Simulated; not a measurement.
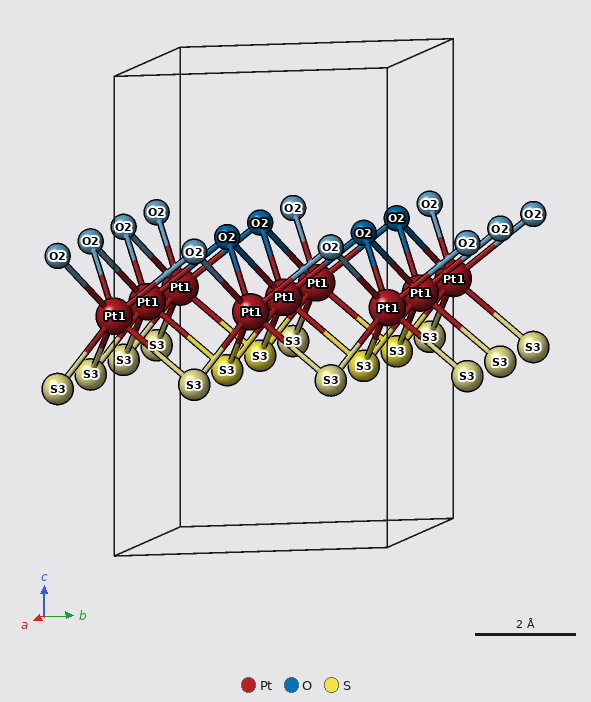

The input geometry (ball-and-stick view of the 2 × 2 repeat of the cell, with the vacuum cut short, seen slightly off an axis; neighbours outside the cell are drawn fainter; atoms are numbered from 1 in the order of the input). Near neighbours in the crystal (not all of them lie inside the picture): Pt has 3 O at 2.13 Å and 3 S at 2.13 Å; O has 3 Pt at 2.13 Å; S has 3 Pt at 2.13 Å.

Geometry relaxation of PtSO (part 1 of 2)

System: PtSO (slab, 3 atoms in the cell).
Method: DFT PBE+D3(BJ), scalar-relativistic, plane waves, PAW, no spin polarisation.

It belongs to a series of runs on one base structure; here: sheet relaxed with its cell in the plane. Figures and captions count atoms from 1; the log counts them from 0 in places.

**Input**
```yaml
crystal:
  lattice:
    - [2.86240016, 0.0, 0.0]
    - [-1.43120008, 2.47891125, 0.0]
    - [0.0, 0.0, 20.6872835248]
  atoms:
    - { symbol: Pt, position: [0.0, 0.0, 0.5] }
    - { symbol: O, position: [0.33333333, 0.66666667, 0.5649501304] }
    - { symbol: S, position: [0.33333333, 0.66666667, 0.4350498696] }
basis:
  ecutwfc: 420.0
  fft_grid_basis: typed
kpoints:
  mp_grid: { grid: [15, 15, 1] }
hamiltonian:
  xc: pbe
  dispersion: d3bj
  pseudopotentials: { kind: paw }
scf:
  occupations: { method: gaussian, width: 0.05 }
output:
  forces: true
  eigenvalues: true
  stress: true
efield:
  axis: 3
  dipole_correction: true
  ramp_width: 0.04
relax:
  adjacent_minimum: "off"
  f_tol: 0.02
  max_steps: 60
  cell: { fix: [c, alpha, beta], stress_tol: 0.05 }
```

Machine: 1 thread of Arm Neoverse N1, 98 GiB of memory available, shared host.

Launch command:
```bash
dft run input.yaml --threads 1 --pin off --max-ram 2211MiB --backend cpu --events-out ev --progress --plain --runs-dir out
```

**What the program printed**
```
Engine: dft, aarch64-unknown-linux-gnu
Pseudopotentials: kind: paw
Pseudopotential: Pt, paw, valence charge 18, recommended cutoff 420 eV (normal), Pt.paw
Pseudopotential: O, paw, valence charge 6, recommended cutoff 420 eV (normal), O.paw
Pseudopotential: S, paw, valence charge 6, recommended cutoff 420 eV (normal), S.paw
Functional definition: PBE
  parameter kappa = 0.804
  parameter beta = 0.06672455060314922
  exchange = pbe_x(kappa = kappa, mu = beta*pi^2/3)
  correlation = pbe_c(beta = beta)
Crystal: 3 atoms, lattice volume = 146.789 Å³
Basis set: ecut = 420 eV, 2877 PW (Γ), exchange–correlation on 40×40×288 points (8 copies of the dense FFT grid, shifted against one another)
Bands: 19, of which v1, the nominal top of the filled ones, is band 15 counted from 1 (14 counted from 0)
Symmetry: 6 space group operations
Space group: P3m1 (ITA 156), of the structure as read, at distance tolerance 5.3e-5 Å
k-points: 27 of 225 (time reversal used)
Non-local potential: Pt, projectors of the file, l = 0: 3, l = 1: 2, l = 2: 2, l = 3: 1
Non-local potential: O, projectors of the file, l = 0: 2, l = 1: 2, l = 2: 1
Non-local potential: S, projectors of the file, l = 0: 2, l = 1: 2, l = 2: 2
PAW form: soft (Blöchl's): semilocal exchange-correlation on the pseudo side does not see the compensation charge
PAW one-centre angular grid: Pt, 590 points (default); XC on 64 Gauss nodes
PAW one-centre angular grid: O, 110 points (default); XC on 64 Gauss nodes
PAW one-centre angular grid: S, 110 points (default); XC on 64 Gauss nodes
Initial density: superposition of atomic densities (neutral atoms: chi_scale 0, normalization atom), corrected by the library's trained network
Initial wavefunctions: pseudopotential atomic-orbital guess
Functional: x = pbe(κ = 0.804, μ = 0.2195149727645171), c = pbe(β = 0.06672455060314922)
SCF iter   1: F=—  HF=-13987.773139 eV  |F-HF|=—  |Δ(HF+E_count)|=         —  Δρ=1.15e-2  dr2=5.61e-1  ethr=1.77e-3  p=-0.081 e·Å  D=-1.00e-1 V/Å  ΔV_dip=2.07 eV  dr2_dipole=1.18e-1  V_vac-E_F(+/−)=7.74/5.67 eV  ⟨swp⟩=11.0  Hψ=4008  notcnv=0
efield: sawtooth ramp at fractional position 0.9800 (placed from the atoms, in the widest stretch of the axis that holds none; the zero of the levels goes with the place), width 0.0400; the density the first Hamiltonian is built on has a dipole p = -0.081 e·Å; the dipole correction subtracts the counter field D = -1.00e-1 V/Å, which shifts the + side's vacuum level by +2.07 eV against the − side's; the planar-averaged density in the ramp window peaks in size at 1.2e-5 e/Å³
preconditioner: auto → LDOS  [insulator: Δε(μ)=0.146 eV  Ē_g=11.025 eV  σ=0.050 eV  W_gap=0.72  n_scr=12 (ndim 8)  ℏωp=14.4 eV  f_vac=0.721  D(μ)=0.84/eV (n_scr^D=6)  ε∞_Penn≈2.7  β→1.0]
SCF iter   2: F=—  HF=-13987.769316 eV  |F-HF|=—  |Δ(HF+E_count)|=   3.82e-3  Δρ=1.71e-2  dr2=1.22e0  ethr=1.77e-3  p=-0.169 e·Å  D=-2.08e-1 V/Å  ΔV_dip=4.31 eV  dr2_dipole=2.12e-1  V_vac-E_F(+/−)=7.97/3.66 eV  ⟨swp⟩=4.1  Hψ=1165  notcnv=0
SCF iter   3: F=—  HF=-13987.704648 eV  |F-HF|=—  |Δ(HF+E_count)|=   6.47e-2  Δρ=1.92e-3  dr2=1.39e-2  ethr=1.77e-3  p=-0.139 e·Å  D=-1.71e-1 V/Å  ΔV_dip=3.54 eV  dr2_dipole=1.08e-3  V_vac-E_F(+/−)=7.91/4.37 eV  ⟨swp⟩=2.4  Hψ=824  notcnv=0
SCF iter   4: F=—  HF=-13987.704574 eV  |F-HF|=—  |Δ(HF+E_count)|=   7.42e-5  Δρ=9.43e-4  dr2=2.63e-3  ethr=4.63e-5  p=-0.151 e·Å  D=-1.86e-1 V/Å  ΔV_dip=3.84 eV  dr2_dipole=3.32e-4  V_vac-E_F(+/−)=7.92/4.07 eV  ⟨swp⟩=2.7  Hψ=948  notcnv=0
SCF iter   5: F=—  HF=-13987.704322 eV  |F-HF|=—  |Δ(HF+E_count)|=   2.52e-4  Δρ=2.90e-4  dr2=2.04e-4  ethr=8.75e-6  p=-0.154 e·Å  D=-1.90e-1 V/Å  ΔV_dip=3.93 eV  dr2_dipole=1.49e-5  V_vac-E_F(+/−)=7.90/3.97 eV  ⟨swp⟩=2.6  Hψ=856  notcnv=0
SCF iter   6: F=—  HF=-13987.704370 eV  |F-HF|=—  |Δ(HF+E_count)|=   4.72e-5  Δρ=9.50e-5  dr2=2.47e-5  ethr=6.79e-7  p=-0.154 e·Å  D=-1.90e-1 V/Å  ΔV_dip=3.93 eV  dr2_dipole=2.76e-6  V_vac-E_F(+/−)=7.90/3.96 eV  ⟨swp⟩=2.4  Hψ=904  notcnv=0
SCF iter   7: F=—  HF=-13987.704378 eV  |F-HF|=—  |Δ(HF+E_count)|=   8.70e-6  Δρ=3.04e-5  dr2=1.30e-6  ethr=8.22e-8  p=-0.154 e·Å  D=-1.90e-1 V/Å  ΔV_dip=3.93 eV  dr2_dipole=6.06e-8  V_vac-E_F(+/−)=7.89/3.96 eV  ⟨swp⟩=2.4  Hψ=827  notcnv=0
SCF iter   8: F=—  HF=-13987.704380 eV  |F-HF|=—  |Δ(HF+E_count)|=   1.90e-6  Δρ=1.56e-5  dr2=3.84e-7  ethr=4.34e-9  p=-0.154 e·Å  D=-1.90e-1 V/Å  ΔV_dip=3.93 eV  dr2_dipole=2.73e-8  V_vac-E_F(+/−)=7.89/3.96 eV  ⟨swp⟩=2.7  Hψ=1087  notcnv=0
iter 9 did not close the SCF: its close was put off until two iterations running show no level that it waits for move by more than its bar (scf_convergence_deferred on its scf_iter line)
SCF iter   9: F=-13987.704380 eV  HF=-13987.704380 eV  |F-HF|=7.54e-9  |Δ(HF+E_count)|=   1.99e-8  Δρ=4.57e-6  dr2=2.56e-8  ethr=3.33e-10  p=-0.154 e·Å  D=-1.90e-1 V/Å  ΔV_dip=3.93 eV  dr2_dipole=1.34e-9  V_vac-E_F(+/−)=7.89/3.96 eV  ⟨swp⟩=8.2  Hψ=2893  notcnv=0
SCF iter  10: F=-13987.704380 eV  HF=-13987.704380 eV  |F-HF|=9.99e-9  |Δ(HF+E_count)|=   1.41e-8  Δρ=8.59e-7  dr2=9.08e-10  ethr=8.55e-11  p=-0.154 e·Å  D=-1.90e-1 V/Å  ΔV_dip=3.93 eV  dr2_dipole=3.00e-12  V_vac-E_F(+/−)=7.89/3.96 eV  ⟨swp⟩=3.9  Hψ=2237  notcnv=0
SCF 1 converged in 10 iterations: F = -13987.704380 eV  dr2 = 9.08e-10
  greatest PAW one-centre occupation: 1.000 electrons in one spin orbital (limit 2), on the Pt atom at site 0 (counted from 0), in its partial waves of l = 0
relax step   1: F+E_penalty+E_count = -13987.70438016 eV  Δ(F+E_penalty+E_count) = +0.000e0 eV  max|allowed force component| = 5.303e0 eV/Å  Δτ_max = 0.0000 Å  P = +15.000 GPa  Ω = 146.789 Å³  fix = [c, alpha, beta]  reactions: c +10.176 GPa  (10 SCF iters, dr2 threshold 1.00e-7 eV, accepted)
Crystal: 3 atoms, lattice volume = 161.435 Å³
Basis set: ecut = 420 eV, 3057 PW (Γ), exchange–correlation on 40×40×288 points (8 copies of the dense FFT grid, shifted against one another)
Initial density: handed on by an earlier stage of this run
Initial wavefunctions: those handed on with the density
SCF iter   1: F=—  HF=-13989.276733 eV  |F-HF|=—  |Δ(HF+E_count)|=         —  Δρ=3.76e-2  dr2=5.06e0  ethr=3.10e-3  p=-0.169 e·Å  D=-1.90e-1 V/Å  ΔV_dip=3.93 eV  dr2_dipole=6.62e-1  V_vac-E_F(+/−)=8.03/4.11 eV  ⟨swp⟩=8.8  Hψ=3299  notcnv=0
efield: sawtooth ramp at fractional position 0.9800 (handed on by an earlier solve), width 0.0400; the density the first Hamiltonian is built on has a dipole p = -0.169 e·Å; the dipole correction subtracts the counter field D = -1.90e-1 V/Å, which shifts the + side's vacuum level by +3.93 eV against the − side's; the planar-averaged density in the ramp window peaks in size at 2.3e-7 e/Å³
preconditioner: auto → LDOS  [metal: Δε(μ)=0.041 eV  Ē_g=9.770 eV  σ=0.050 eV  W_gap=0.44  n_scr=12 (ndim 8)  ℏωp=13.7 eV  f_vac=0.713  D(μ)=3.07/eV (n_scr^D=12)  β→1.0]
SCF iter   2: F=—  HF=-13989.072425 eV  |F-HF|=—  |Δ(HF+E_count)|=   2.04e-1  Δρ=1.14e-2  dr2=1.68e-1  ethr=3.10e-3  p=-0.143 e·Å  D=-1.60e-1 V/Å  ΔV_dip=3.30 eV  dr2_dipole=1.53e-3  V_vac-E_F(+/−)=7.95/4.65 eV  ⟨swp⟩=3.0  Hψ=1124  notcnv=0
SCF iter   3: F=—  HF=-13989.051316 eV  |F-HF|=—  |Δ(HF+E_count)|=   2.11e-2  Δρ=9.14e-3  dr2=1.91e-1  ethr=5.60e-4  p=-0.148 e·Å  D=-1.66e-1 V/Å  ΔV_dip=3.44 eV  dr2_dipole=1.28e-2  V_vac-E_F(+/−)=7.90/4.46 eV  ⟨swp⟩=3.3  Hψ=1037  notcnv=0
SCF iter   4: F=—  HF=-13989.033021 eV  |F-HF|=—  |Δ(HF+E_count)|=   1.83e-2  Δρ=2.09e-3  dr2=1.57e-2  ethr=5.60e-4  p=-0.145 e·Å  D=-1.63e-1 V/Å  ΔV_dip=3.37 eV  dr2_dipole=9.88e-4  V_vac-E_F(+/−)=7.89/4.53 eV  ⟨swp⟩=2.1  Hψ=855  notcnv=0
SCF iter   5: F=—  HF=-13989.031426 eV  |F-HF|=—  |Δ(HF+E_count)|=   1.60e-3  Δρ=1.04e-3  dr2=3.14e-3  ethr=5.22e-5  p=-0.148 e·Å  D=-1.65e-1 V/Å  ΔV_dip=3.42 eV  dr2_dipole=2.97e-5  V_vac-E_F(+/−)=7.89/4.46 eV  ⟨swp⟩=2.2  Hψ=862  notcnv=0
SCF iter   6: F=—  HF=-13989.031177 eV  |F-HF|=—  |Δ(HF+E_count)|=   2.48e-4  Δρ=2.03e-4  dr2=1.24e-4  ethr=1.05e-5  p=-0.149 e·Å  D=-1.67e-1 V/Å  ΔV_dip=3.45 eV  dr2_dipole=5.93e-6  V_vac-E_F(+/−)=7.88/4.43 eV  ⟨swp⟩=2.5  Hψ=814  notcnv=0
SCF iter   7: F=—  HF=-13989.031215 eV  |F-HF|=—  |Δ(HF+E_count)|=   3.78e-5  Δρ=5.23e-5  dr2=3.76e-6  ethr=4.15e-7  p=-0.149 e·Å  D=-1.67e-1 V/Å  ΔV_dip=3.46 eV  dr2_dipole=8.09e-8  V_vac-E_F(+/−)=7.87/4.42 eV  ⟨swp⟩=2.3  Hψ=910  notcnv=0
SCF iter   8: F=—  HF=-13989.031219 eV  |F-HF|=—  |Δ(HF+E_count)|=   3.96e-6  Δρ=1.44e-5  dr2=7.83e-7  ethr=1.25e-8  p=-0.149 e·Å  D=-1.67e-1 V/Å  ΔV_dip=3.46 eV  dr2_dipole=8.30e-8  V_vac-E_F(+/−)=7.87/4.41 eV  ⟨swp⟩=2.9  Hψ=1009  notcnv=0
SCF iter   9: F=-13989.031220 eV  HF=-13989.031219 eV  |F-HF|=1.64e-7  |Δ(HF+E_count)|=   1.72e-7  Δρ=4.24e-6  dr2=3.94e-8  ethr=1.00e-9  p=-0.149 e·Å  D=-1.67e-1 V/Å  ΔV_dip=3.46 eV  dr2_dipole=4.62e-9  V_vac-E_F(+/−)=7.87/4.41 eV  ⟨swp⟩=9.5  Hψ=2763  notcnv=0
SCF 2 converged in 9 iterations: F = -13989.031220 eV  dr2 = 3.94e-8
relax step   2: F+E_penalty+E_count = -13989.03121952 eV  Δ(F+E_penalty+E_count) = -1.327e0 eV  max|allowed force component| = 1.267e0 eV/Å  Δτ_max = 0.0707 Å  P = +4.498 GPa  Ω = 161.435 Å³  energy of the carried Pulay correction = -8.161e-3 eV  fix = [c, alpha, beta]  reactions: c +1.826 GPa  (9 SCF iters, dr2 threshold 3.00e-7 eV, accepted)
[... from here on the SCF iterations and repeated set-up lines of each step are left out, up to the last step ...]
SCF 3 converged in 8 iterations: F = -13989.314356 eV  dr2 = 1.20e-7
relax step   3: F+E_penalty+E_count = -13989.31435572 eV  Δ(F+E_penalty+E_count) = -2.831e-1 eV  max|allowed force component| = 1.726e-1 eV/Å  Δτ_max = 0.0485 Å  P = +1.413 GPa  Ω = 174.263 Å³  energy of the carried Pulay correction = -1.470e-2 eV  fix = [c, alpha, beta]  reactions: c +0.128 GPa  (8 SCF iters, dr2 threshold 3.00e-7 eV, accepted)
SCF 4 converged in 7 iterations: F = -13989.380968 eV  dr2 = 1.35e-7
relax step   4: F+E_penalty+E_count = -13989.38096793 eV  Δ(F+E_penalty+E_count) = -6.661e-2 eV  max|allowed force component| = 7.598e-1 eV/Å  Δτ_max = 0.0458 Å  P = +0.000 GPa  Ω = 183.913 Å³  energy of the carried Pulay correction = -1.929e-2 eV  fix = [c, alpha, beta]  reactions: c -0.471 GPa  (7 SCF iters, dr2 threshold 3.00e-7 eV, accepted)
SCF 5 converged in 8 iterations: F = -13989.405997 eV  dr2 = 1.99e-7
relax step   5: F+E_penalty+E_count = -13989.40599658 eV  Δ(F+E_penalty+E_count) = -2.503e-2 eV  max|allowed force component| = 8.718e-1 eV/Å  Δτ_max = 0.0408 Å  P = -0.493 GPa  Ω = 189.177 Å³  energy of the carried Pulay correction = -2.168e-2 eV  fix = [c, alpha, beta]  reactions: c -0.572 GPa  (8 SCF iters, dr2 threshold 3.00e-7 eV, accepted)
SCF 6 converged in 9 iterations: F = -13989.403497 eV  dr2 = 3.99e-8
relax step   6: F+E_penalty+E_count = -13989.40349709 eV  Δ(F+E_penalty+E_count) = +2.499e-3 eV  max|allowed force component| = 4.415e-1 eV/Å  Δτ_max = 0.0764 Å  P = -0.724 GPa  Ω = 196.476 Å³  energy of the carried Pulay correction = -2.488e-2 eV  fix = [c, alpha, beta]  reactions: c -0.300 GPa  (9 SCF iters, dr2 threshold 3.00e-7 eV, accepted)
SCF 7 converged in 10 iterations: F = -13989.431130 eV  dr2 = 1.78e-8
relax step   7: F+E_penalty+E_count = -13989.43112952 eV  Δ(F+E_penalty+E_count) = -2.763e-2 eV  max|allowed force component| = 2.522e-1 eV/Å  Δτ_max = 0.0509 Å  P = -0.373 GPa  Ω = 190.449 Å³  energy of the carried Pulay correction = -2.225e-2 eV  fix = [c, alpha, beta]  reactions: c -0.497 GPa  (10 SCF iters, dr2 threshold 3.00e-7 eV, accepted)
SCF 8 converged in 6 iterations: F = -13989.433235 eV  dr2 = 1.30e-7
relax step   8: F+E_penalty+E_count = -13989.43323469 eV  Δ(F+E_penalty+E_count) = -2.105e-3 eV  max|allowed force component| = 7.807e-2 eV/Å  Δτ_max = 0.0062 Å  P = -0.197 GPa  Ω = 190.245 Å³  energy of the carried Pulay correction = -2.216e-2 eV  fix = [c, alpha, beta]  reactions: c -0.355 GPa  (6 SCF iters, dr2 threshold 3.00e-7 eV, accepted)
SCF 9 converged in 7 iterations: F = -13989.433528 eV  dr2 = 2.09e-8
relax step   9: F+E_penalty+E_count = -13989.43352760 eV  Δ(F+E_penalty+E_count) = -2.929e-4 eV  max|allowed force component| = 2.979e-2 eV/Å  Δτ_max = 0.0034 Å  P = -0.061 GPa  Ω = 189.996 Å³  energy of the carried Pulay correction = -2.205e-2 eV  fix = [c, alpha, beta]  reactions: c -0.242 GPa  (7 SCF iters, dr2 threshold 3.00e-7 eV, accepted)
SCF 10 converged in 6 iterations: F = -13989.433601 eV  dr2 = 1.36e-8
relax step  10: F+E_penalty+E_count = -13989.43360098 eV  Δ(F+E_penalty+E_count) = -7.338e-5 eV  max|allowed force component| = 5.195e-3 eV/Å  Δτ_max = 0.0027 Å  P = -0.101 GPa  Ω = 189.948 Å³  energy of the carried Pulay correction = -2.203e-2 eV  fix = [c, alpha, beta]  reactions: c -0.300 GPa  (6 SCF iters, dr2 threshold 5.55e-8 eV, accepted)
SCF 11 converged in 11 iterations: F = -13989.558731 eV  dr2 = 1.39e-12
relax step  11: F+E_penalty+E_count = -13989.55873074 eV  Δ(F+E_penalty+E_count) = -1.251e-1 eV  max|allowed force component| = 1.109e-2 eV/Å  Δτ_max = 0.0000 Å  P = +0.720 GPa  Ω = 189.948 Å³  fix = [c, alpha, beta]  reactions: c -0.018 GPa  stress off target by 1.09e0 GPa on what of the cell is left free  SCF on the basis re-selected at this cell (its energy is not comparable with the rows above)  (11 SCF iters)
SCF 12 converged in 10 iterations: F = -13989.585307 eV  dr2 = 4.08e-9
relax step  12: F+E_penalty+E_count = -13989.58530678 eV  Δ(F+E_penalty+E_count) = -2.658e-2 eV  max|allowed force component| = 2.655e-2 eV/Å  Δτ_max = 0.0374 Å  P = +0.226 GPa  Ω = 196.670 Å³  energy of the carried Pulay correction = -3.445e-3 eV  fix = [c, alpha, beta]  reactions: c -0.013 GPa  (10 SCF iters, dr2 threshold 3.00e-7 eV, accepted)
SCF 13 converged in 8 iterations: F = -13989.587352 eV  dr2 = 1.99e-7
relax step  13: F+E_penalty+E_count = -13989.58735150 eV  Δ(F+E_penalty+E_count) = -2.045e-3 eV  max|allowed force component| = 1.706e-2 eV/Å  Δτ_max = 0.0184 Å  P = +0.024 GPa  Ω = 199.963 Å³  energy of the carried Pulay correction = -5.502e-3 eV  fix = [c, alpha, beta]  reactions: c -0.005 GPa  (8 SCF iters, dr2 threshold 2.98e-7 eV, accepted)
SCF 14 converged in 9 iterations: F = -13989.593221 eV  dr2 = 4.10e-12
relax step  14: F+E_penalty+E_count = -13989.59322116 eV  Δ(F+E_penalty+E_count) = -5.870e-3 eV  max|allowed force component| = 1.613e-2 eV/Å  Δτ_max = 0.0000 Å  P = +0.028 GPa  Ω = 199.963 Å³  fix = [c, alpha, beta]  reactions: c -0.022 GPa  stress off target by 5.26e-2 GPa on what of the cell is left free  SCF on the basis re-selected at this cell (its energy is not comparable with the rows above)  (9 SCF iters)
SCF 15 converged in 8 iterations: F = -13989.593092 eV  dr2 = 2.51e-10
relax step  15: F+E_penalty+E_count = -13989.59309223 eV  Δ(F+E_penalty+E_count) = +1.289e-4 eV  max|allowed force component| = 3.248e-3 eV/Å  Δτ_max = 0.0045 Å  P = -0.001 GPa  Ω = 200.676 Å³  energy of the carried Pulay correction = -3.026e-4 eV  fix = [c, alpha, beta]  reactions: c -0.007 GPa  (8 SCF iters, dr2 threshold 6.91e-9 eV, accepted)
iter 1 solved again at ethr=5.70e-7 eV; its pass at ethr=3.10e-3 eV (dr2=1.71e-4 eV) is discarded
```

Cost: the run behind this (3 atoms in its input) took 5.1 min of wall time on one thread of Arm Neoverse N1. The machine was shared, and the program was a development build.
